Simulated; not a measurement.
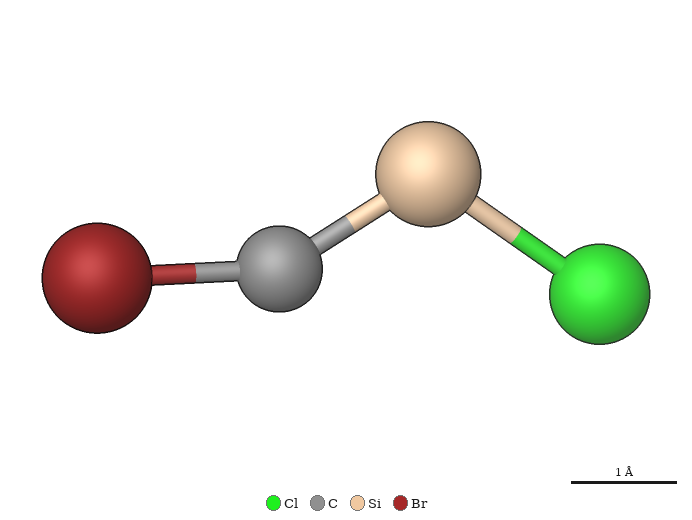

The picture shows a molecular structure as a ball-and-stick model.

Which formula does it have?

Answer. CBrClSi, 4 atoms: 1 carbon, 1 bromine, 1 chlorine and 1 silicon.

Count the bonded pairs by element.

Answer. 1 Cl–Si, 1 C–Si, 1 C–Br. Sticks follow a distance rule.

What is the point group of this geometry?

Answer. Cs.

How many sets of symmetry-equivalent atoms are there?

Answer. 4: 1 Cl, 1 C, 1 Si, 1 Br.

More results for the same structure follow; atom numbers are the same in all pictures, views and colours differ. The computed structure is the end point of a PBE0-D4/def2-TZVP optimisation. No frequency run is at hand to confirm it as a minimum.

**Shape**

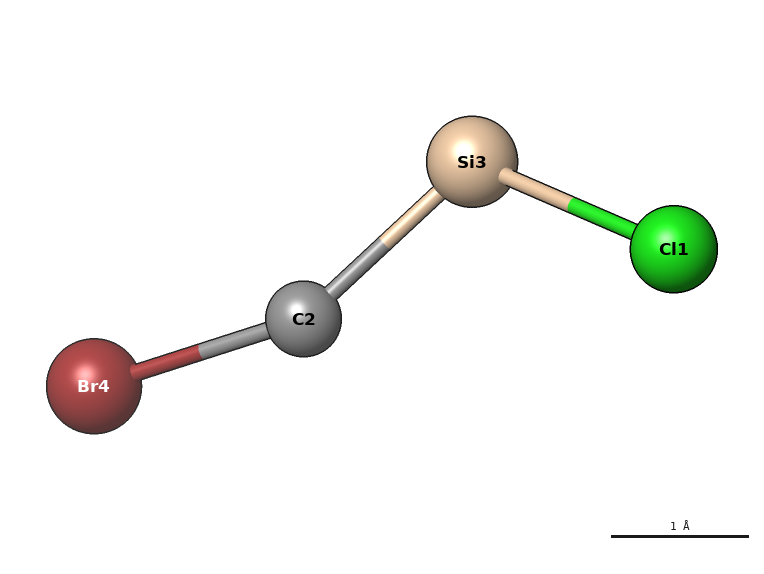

Atoms carry their numbers in the input. No frequency run is at hand to confirm it as a minimum.

Give the bond lengths.

```json
{"bond": "Cl1–Si3", "length (Å)": "2.058"}
{"bond": "C2–Si3", "length (Å)": "1.700"}
{"bond": "C2–Br4", "length (Å)": "1.780"}
```

**Electronic properties**

No frequency run is at hand to confirm it as a minimum. Method: RKS PBE0-D4/def2-TZVPP.

What does the calculation give?

- HOMO energy (Kohn–Sham orbital): −6.50 eV
- LUMO energy (Kohn–Sham orbital): −3.84 eV
- HOMO–LUMO gap: 2.66 eV

**Dipole moment**

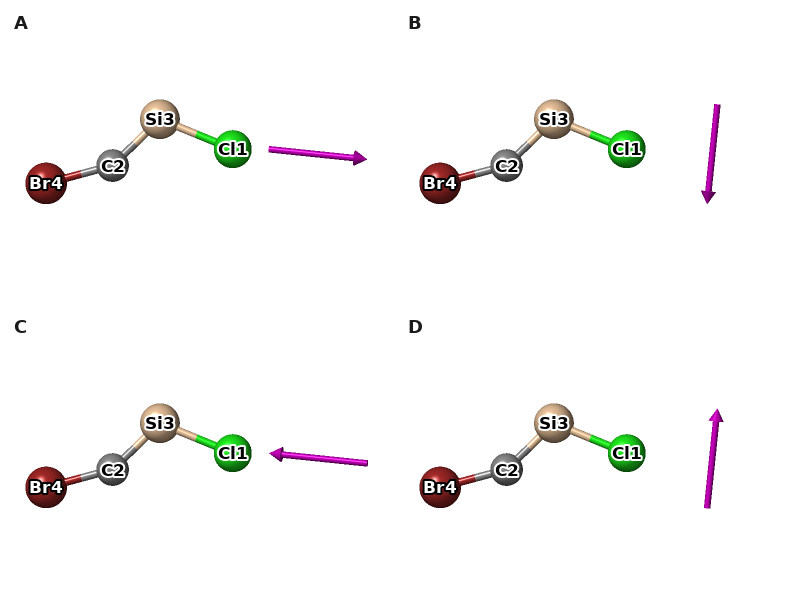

The same molecule four times, each with an arrow. No frequency run is at hand to confirm it as a minimum. Level of theory: RKS PBE0-D4/def2-TZVP.

Which arrow points along the dipole moment, from the negative to the positive end?

Answer. C. The dipole moment is 1.29 D; it points from the side of Cl1 to the side of Br4 (the outermost atoms at the two ends).

**Charges**

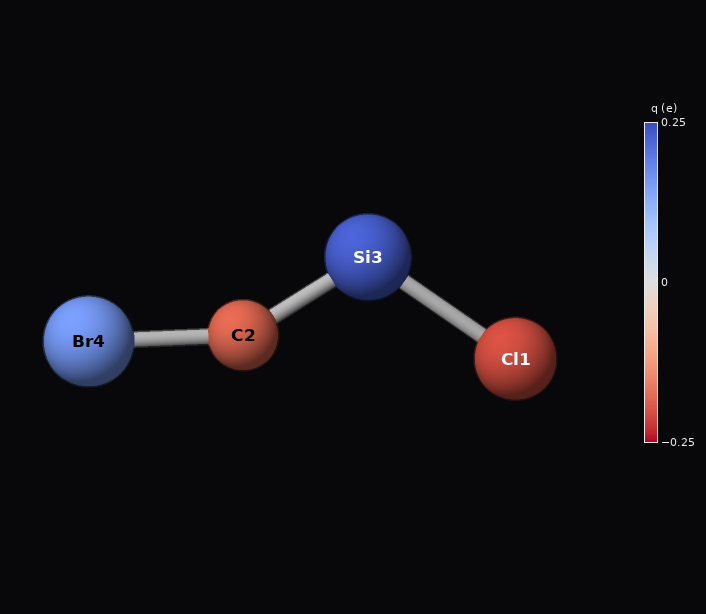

Atoms are coloured by their Mulliken charges. No frequency run is at hand to confirm it as a minimum. Method: RKS PBE0-D4/def2-TZVP.

List the Mulliken charges.

```
atom  value (e)
 Cl1      −0.20
  C2      −0.18
 Si3       0.23
 Br4       0.15
```

Mulliken values depend strongly on the basis set and can even reverse the polarity of a bond.

Wall times with 4 atoms in the input: PBE0-D4/def2-TZVPP, 3.1 s; PBE0-D4/def2-TZVP, 30 s. They ran on 2 threads of Intel Xeon Platinum 8259CL. Launch command: `dft run in.yaml --threads 2 --pin off --events-out ev --progress --plain --max-ram 4352MiB`. Each time covers all that its run computed. The hosts were shared, so the times are rough. The program was a development build.
